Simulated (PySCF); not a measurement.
# LaCl$_{2}$: a changed input and its effect

System: LaCl$_{2}$, charge +1.
Method of the first run: RKS PBE0, La def2-SVP with ECP46, Cl def2-SVP; non-relativistic Hamiltonian with a scalar-relativistic core potential; density fitting (PySCF 2.14.0).

Text and figures count atoms from 1; the logs count them from 0 in places.

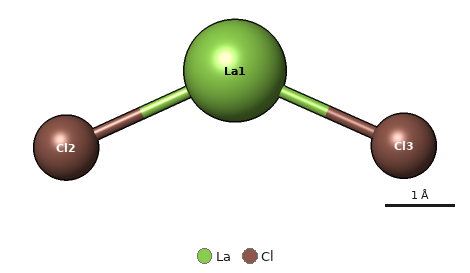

**Figure 1.** The input geometry (ball-and-stick view, seen on its broad side; atoms are numbered from 1 in the order of the input). Sticks mark near contacts.

**Input file, the first run**
```python
mol = gto.M(atom='''
La     0.00000     0.00000     0.00000
Cl     2.47870     0.00000     1.10930
Cl    -2.47870     0.00000     1.10930''',
    basis={'La': 'def2-SVP', 'Cl': 'def2-SVP'},
    ecp={'La': 'def2-SVP'},
    charge=1, spin=0)
mf = dft.RKS(mol, xc='PBE0')
mf.grids.atom_grid = (50, 194)  # f atoms: at least (60, 302), unpruned
mf = mf.density_fit()  # La def2-universal-JKFIT, Cl def2-universal-JKFIT
mf.conv_tol = 1e-08; mf.max_cycle = 55
mf.kernel(dm0)
```

The script is an equivalent of the set-up of the self-consistent field. The run itself was carried out by a driver, which started from the orbitals of the step before it where there was one and computed the further properties.

Launched with:
```bash
OMP_NUM_THREADS=2 python <driver script>
```

Hardware: 2 threads of Arm Neoverse V1, 24 GiB of memory available, shared host.

**Output (the first run)**
```
init E= -951.752196991339
  HOMO = -0.548007877928974  LUMO = -0.275310505018067  gap/eV = 7.42047
cycle= 1 E= -951.185090905971  delta_E= 0.567  |g|= 0.485  |ddm|= 1.57
  HOMO = -0.400665046947978  LUMO = -0.369496685544596  gap/eV = 0.84813
cycle= 2 E= -949.986412410214  delta_E=  1.2  |g|= 2.03  |ddm|= 2.84
  HOMO = -0.460174711228596  LUMO = -0.298597157520679  gap/eV = 4.39675
cycle= 3 E= -951.284167885137  delta_E= -1.3  |g|= 0.124  |ddm|= 2.06
  HOMO = -0.480757522551584  LUMO = -0.307431892962935  gap/eV = 4.71643
cycle= 4 E= -951.28772617765  delta_E= -0.00356  |g|= 0.0361  |ddm|= 0.14
  HOMO = -0.480567379874473  LUMO = -0.300456704628696  gap/eV = 4.90106
cycle= 5 E= -951.288253709291  delta_E= -0.000528  |g|= 0.00627  |ddm|= 0.0571
  HOMO = -0.480942436801738  LUMO = -0.299925149506959  gap/eV = 4.92573
cycle= 6 E= -951.288265441777  delta_E= -1.17e-05  |g|= 0.0009  |ddm|= 0.00712
  HOMO = -0.481058483495221  LUMO = -0.299947376246641  gap/eV = 4.92828
cycle= 7 E= -951.28826573542  delta_E= -2.94e-07  |g|= 0.000188  |ddm|= 0.00154
  HOMO = -0.481064361627049  LUMO = -0.299957770345525  gap/eV = 4.92816
cycle= 8 E= -951.288265749236  delta_E= -1.38e-08  |g|= 6.48e-05  |ddm|= 0.000333
  HOMO = -0.48105953908865  LUMO = -0.29996494173596  gap/eV = 4.92783
cycle= 9 E= -951.288265751141  delta_E= -1.91e-09  |g|= 9.93e-06  |ddm|= 0.000129
  HOMO = -0.481057637613116  LUMO = -0.29996712246485  gap/eV = 4.92772
Extra cycle  E= -951.288265751119  delta_E= 2.16e-11  |g|= 1.4e-05  |ddm|= 3.59e-05
converged SCF energy = -951.288265751119
```

The input of the second run differs as follows (lines with − go, lines with + come):
```diff
-La     0.00000     0.00000     0.00000
-Cl     2.47870     0.00000     1.10930
-Cl    -2.47870     0.00000     1.10930''',
+La     0.00000    -0.00000    -0.49203
+Cl     2.03087    -0.00000     0.97724
+Cl    -2.03087     0.00000     0.97724''',
```

Predict how the results change.

With the same method and basis, the second run lies 13.8 kcal/mol lower. The HOMO goes from −13.09 to −13.40 eV. The LUMO goes from −8.16 to −7.58 eV. The SCF takes 8 iterations against 9.

**Output (the second run)**
```
init E= -951.869363200906
  HOMO = -0.563457476803436  LUMO = -0.277023412378798  gap/eV = 7.79427
cycle= 1 E= -951.22872203294  delta_E= 0.641  |g|= 0.459  |ddm|= 1.79
  HOMO = -0.414343467851547  LUMO = -0.327436239187454  gap/eV = 2.36487
cycle= 2 E= -950.917268406257  delta_E= 0.311  |g|=  1.1  |ddm|= 1.98
  HOMO = -0.482301664298522  LUMO = -0.271202048974691  gap/eV = 5.74431
cycle= 3 E= -951.308495328843  delta_E= -0.391  |g|= 0.0779  |ddm|= 1.33
  HOMO = -0.492337254045748  LUMO = -0.282311394582766  gap/eV = 5.71509
cycle= 4 E= -951.309862651902  delta_E= -0.00137  |g|= 0.033  |ddm|= 0.131
  HOMO = -0.492600531275323  LUMO = -0.279036348708016  gap/eV = 5.81138
cycle= 5 E= -951.310221982225  delta_E= -0.000359  |g|= 0.00373  |ddm|= 0.0394
  HOMO = -0.4926009523948  LUMO = -0.278448910470489  gap/eV = 5.82737
cycle= 6 E= -951.31022712633  delta_E= -5.14e-06  |g|= 0.000626  |ddm|= 0.00631
  HOMO = -0.492619615869277  LUMO = -0.278415427230912  gap/eV = 5.82879
cycle= 7 E= -951.310227241965  delta_E= -1.16e-07  |g|= 0.000137  |ddm|= 0.000726
  HOMO = -0.492625719973559  LUMO = -0.278433137000242  gap/eV = 5.82848
cycle= 8 E= -951.310227248011  delta_E= -6.05e-09  |g|= 3.41e-05  |ddm|= 0.00024
  HOMO = -0.492620034403661  LUMO = -0.27844113854699  gap/eV = 5.82810
Extra cycle  E= -951.31022724764  delta_E= 3.71e-10  |g|= 4.78e-05  |ddm|= 0.000121
converged SCF energy = -951.31022724764
```

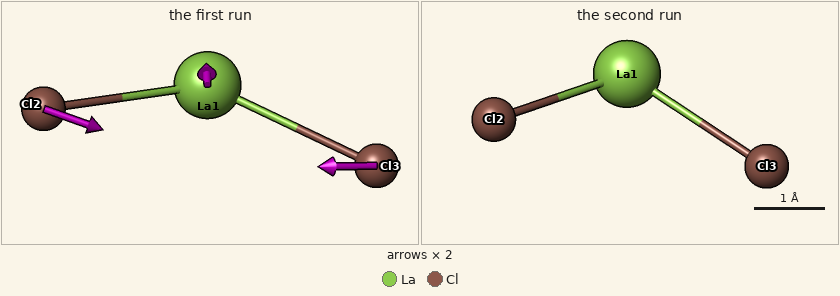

**Figure 2.** The two input geometries at one scale (ball-and-stick view, seen at a tilt). The pink arrows on the first give the shifts of the atoms after the best rigid fit, magnified 2 times. The largest moves after the best rigid fit, 0.46 Å, are those of Cl2 and Cl3. By element the largest moves are Cl 0.46 Å, La 0.24 Å. Among the contacts that change: La1–Cl2 2.716 → 2.507 Å.

**The two runs side by side**

| quantity | the first run | the second run |
| --- | --- | --- |
| outcome | converged | converged |
| total energy (hartree) | −951.288266 | −951.310227 |
| HOMO (eV) | −13.09 | −13.40 |
| LUMO (eV) | −8.16 | −7.58 |
| SCF iterations | 9 | 8 |
| basis functions | 68 | 68 |

Cost: of two timed runs behind this (inputs of 3 atoms), the shorter took 0.5 s of wall time and the longer 1.7 s, on 2 threads of Arm Neoverse V1. The machines were shared with other jobs, which can slow a run.
